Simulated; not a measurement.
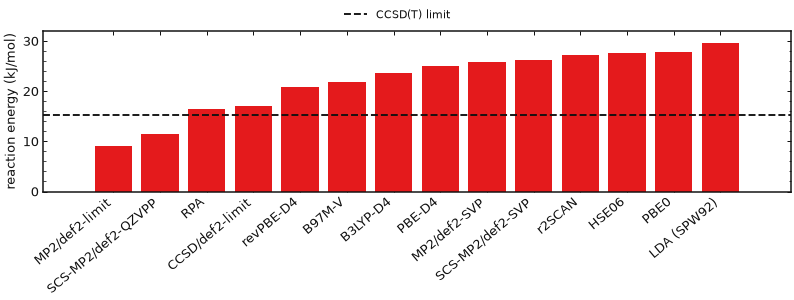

Electronic reaction energy of C₂H₅AlF₂ (C[CH2][Al]([F])[F]) + SbH₃ ([SbH3]) → C₂H₇Sb (C[CH2][SbH2]) + AlHF₂ ([F][AlH][F]) (SMILES in brackets) at several levels (functionals in def2-TZVPP unless a basis is named), isolated molecules at PBE0-D4 triple-zeta geometries, minima by their frequencies, no zero-point or thermal terms. The line is frozen-core CCSD(T) at the basis limit (MP2 extrapolated from triple and quadruple zeta, plus CCSD(T) less MP2 in a smaller set). RPA holds a correlation term that converges slowly with the basis, so part of the distance to the limit is basis error. No dispersion term is added to r2SCAN, HSE06 and PBE0. The distance of SCS-MP2/def2-QZVPP, MP2/def2-SVP and SCS-MP2/def2-SVP to the limit includes basis error. Core potentials past Kr.

> What range do the values span, the line included?

From 9.1 kJ/mol (MP2/def2-limit) to 29.6 kJ/mol (LDA (SPW92)).

> Which level comes closest to the line (CCSD(T) limit), and which misses most?

Closest RPA (16.4 kJ/mol), against 15.3 kJ/mol; farthest LDA (SPW92) (29.6 kJ/mol).

Known limits of this run: outer-core shells are correlated without core-valence functions, which makes the correlated values less sure; spin-orbit coupling is left out, and with Sb it can shift these values; one conformer of each flexible molecule.
